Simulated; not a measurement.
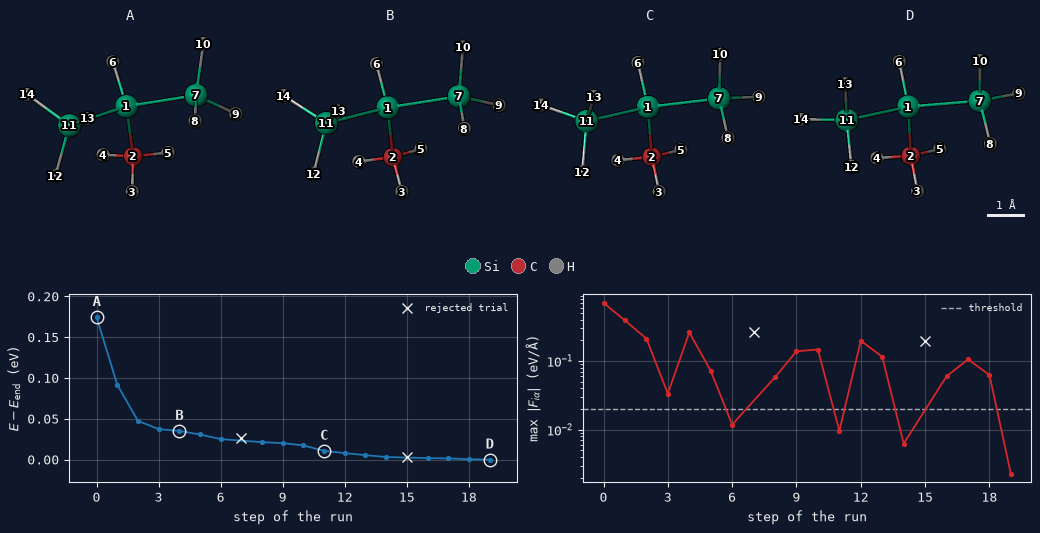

Frames of a relaxation of CH10Si3, marked on the history of the run. The picture is a ball-and-stick view, seen from a free direction.

The run prepares the start of a later molecular dynamics calculation, from a guessed geometry.

Theory: RKS PBE0-D4/STO-3G.

The input:
```yaml
crystal:
  periodic: [false, false, false]
  atoms:
    - { symbol: Si, position_ang: [0.0, 0.0, 0.0] }
    - { symbol: C, position_ang: [0.0, 0.0, 1.87] }
    - { symbol: H, position_ang: [-0.9996, -0.3092, 2.2405] }
    - { symbol: H, position_ang: [0.7676, -0.7111, 2.2405] }
    - { symbol: H, position_ang: [0.232, 1.0203, 2.2405] }
    - { symbol: H, position_ang: [1.3768, 0.0, -0.4862] }
    - { symbol: Si, position_ang: [-1.0456, 1.8115, -0.7393] }
    - { symbol: H, position_ang: [-2.4302, 1.478, -1.0607] }
    - { symbol: H, position_ang: [-1.0215, 2.8436, 0.2931] }
    - { symbol: H, position_ang: [-0.3743, 2.3069, -1.9374] }
    - { symbol: Si, position_ang: [-1.0456, -1.8115, -0.7393] }
    - { symbol: H, position_ang: [-1.7029, -2.4846, 0.3772] }
    - { symbol: H, position_ang: [-2.0454, -1.4265, -1.7311] }
    - { symbol: H, position_ang: [-0.0777, -2.7173, -1.3511] }
basis:
  gaussian: { orbitals: STO-3G }
hamiltonian:
  xc: pbe0
  dispersion: d4
relax:
  f_tol: 0.02
  max_steps: 40
```

Run as
```bash
dft run input.yaml --threads 1 --pin off --max-ram 2048MiB --backend cpu --events-out ev --progress --plain --runs-dir out
```

> What happens along the run?

After 17 accepted moves (19 points after the start) the energy has fallen by 0.175 eV. Largest force component: 0.7 eV/Å at the start, 0.0023 eV/Å at the end. The line search rejected the trial steps at points 7, 15 of the run, counted from 0. The forces were under the threshold at step 6 (counted from 0), but the run went on from there. H13 moves most after the best rigid fit: 1.19 Å. Largest moves by element: H 1.19 Å, Si 0.19 Å, C 0.07 Å. Among the contacts that change: Si1–Si11 2.218 → 2.246 Å, Si11–H12 1.460 → 1.444 Å, C2–H3 1.110 → 1.094 Å, Si1–H6 1.460 → 1.447 Å. Among the angles between lasting bonds that change: Si7–Si1–Si11 109.5° → 112.4°, C2–Si1–H6 109.5° → 107.2°, Si1–C2–H3 109.5° → 111.6°. Among other motions, groups turn about Si1–Si11 by about 45°, Si1–Si7 by about 35°. From step 0 to 4: H8 moves most (0.35 Å), energy −0.140 eV. From step 4 to 11: H13 moves most (0.44 Å), energy −0.024 eV. From step 11 to 19: H atoms move most (0.47 Å), energy −0.011 eV.

Limits of the set-up: STO-3G is a minimal basis, so the numbers are rough.

Timing: the PBE0-D4/STO-3G relaxation behind this (14 atoms in its input) needed 48 s (wall time) on one thread of Arm Neoverse V2, with a peak memory of 0.11 GiB. The host was shared with other jobs. The program was a development build.
